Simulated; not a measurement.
# C3H9Cl3SiSn (SMILES C[Si](C)(C)[Sn]([Cl])([Cl])[Cl]): what the fields show

```xyz
17

C     0.5810   -1.3634   -1.3293
Si    0.1076   -0.3161    0.1390
C     1.5538    0.0881    1.2444
C    -1.3598   -0.9882    1.0727
Sn   -0.6709    1.9478   -0.8422
Cl   -1.3438    3.4879    0.7740
Cl    0.9714    3.0526   -2.0747
Cl   -2.4882    1.7687   -2.2921
H     1.3898   -0.9031   -1.9008
H     0.9234   -2.3454   -0.9878
H    -0.2684   -1.5153   -1.9987
H     1.2610    0.7670    2.0482
H     2.3655    0.5535    0.6812
H     1.9393   -0.8297    1.6993
H    -1.1025   -1.9529    1.5211
H    -2.2153   -1.1400    0.4110
H    -1.6628   -0.3121    1.8751
```

Geometry: PBE0-D4/def2-TZVP; core potentials replace the inner electrons of Sn.

These are results of RKS PBE0-D4/def2-TZVPP, not measurements.

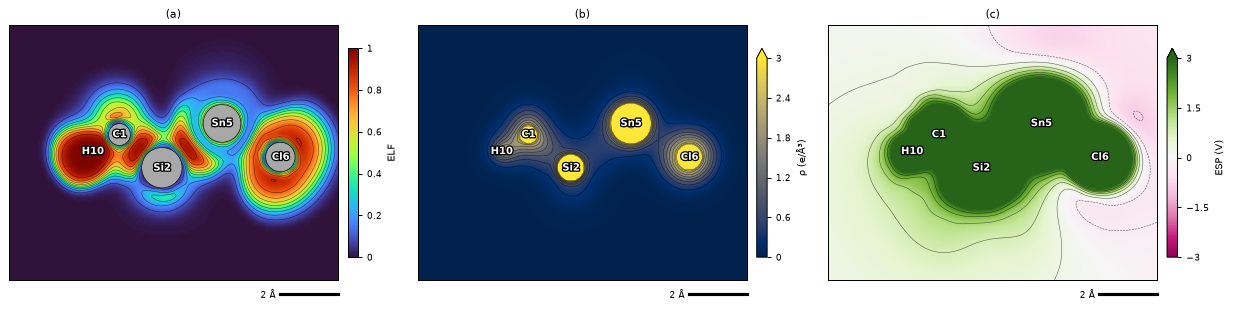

Figure 1. (a) electron localisation function; (b) electron density; (c) molecular electrostatic potential on the plane of atoms Si2, Sn5 and Cl6. Grey discs cover the atomic cores in the ELF map.

Q: What do the fields say about this system?

A:
- The section cuts through C, Si, Sn, Cl and H sites.
- C–Si (1.86 Å): ρ at the midpoint is about 0.97 e/Å³; the ELF peaks at about 0.95 between the atoms, as expected for localised, covalent bonding.
- Sn–Cl (2.33 Å): ρ is about 0.61 e/Å³ halfway; the ELF peaks at about 0.80 in the valence shell of Cl, 0.8 Å from its nucleus, and drops to about 0.15 between the two atoms.
- Si–Sn (2.59 Å): ρ is about 0.5 e/Å³ halfway; the ELF peaks at about 0.95 between the atoms, as expected for a shared electron pair.
- C–H (1.09 Å): the density is about 1.9 e/Å³ at the midpoint; the ELF climbs to about 1 towards the hydrogen, as it does in any bond to H; a covalent bond by its length.
- The ELF also peaks beside Cl6, away from the bonds: lone-pair regions.
- In this plane, outside the dense part of the molecule, the potential is most negative (−0.8 V) near Cl6.

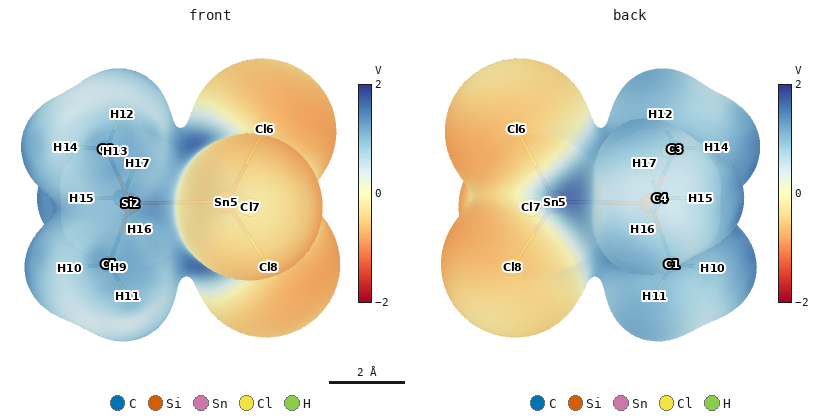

Figure 2. The electrostatic potential painted on the density surface at 0.002 e/bohr³, seen from the front and from behind; the colour scale runs from red (negative) to blue (positive).

Q: Describe the electrostatic potential map.

A: The most negative region (about −0.8 V) lies over Cl6, Cl7 and Cl8, the most positive (about +1.7 V) over Si2 and Sn5.

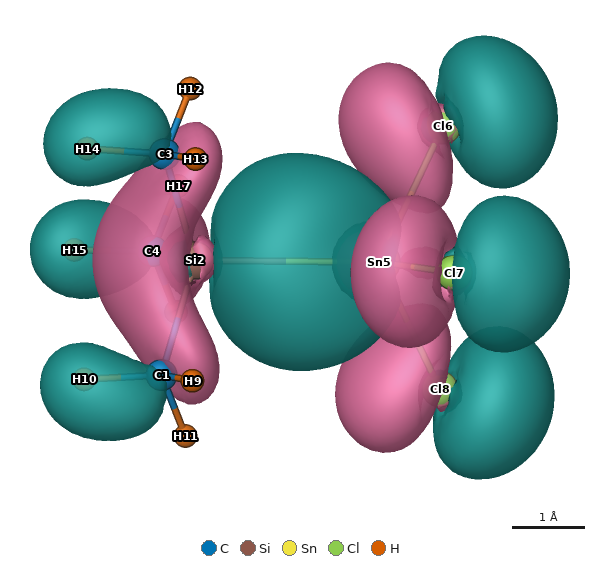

Figure 3. The HOMO at ±0.06 Å⁻³ᐟ² (teal and pink are the two phases), seen at a tilt.

Q: Where does this orbital lie, and at what energy?

A: By Hirshfeld shares it lies mainly on Sn5 (about 20 %), Si2 (about 20 %), Cl6 (about 15 %), Cl7 (about 15 %) and Cl8 (about 15 %). Its energy is −7.98 eV.

Timing: the PBE0-D4/def2-TZVPP single point behind this (17 atoms in its input) took 3.9 s of wall time on one NVIDIA H100 GPU, with 4 threads of AMD EPYC 7R13. Launch command: `dft run in.yaml --threads 4 --pin off --events-out ev --progress --plain --max-ram 46080MiB --backend cuda --devices 0, --max-vram 37GiB`. The host and GPU were shared with other jobs. The program was a development build.
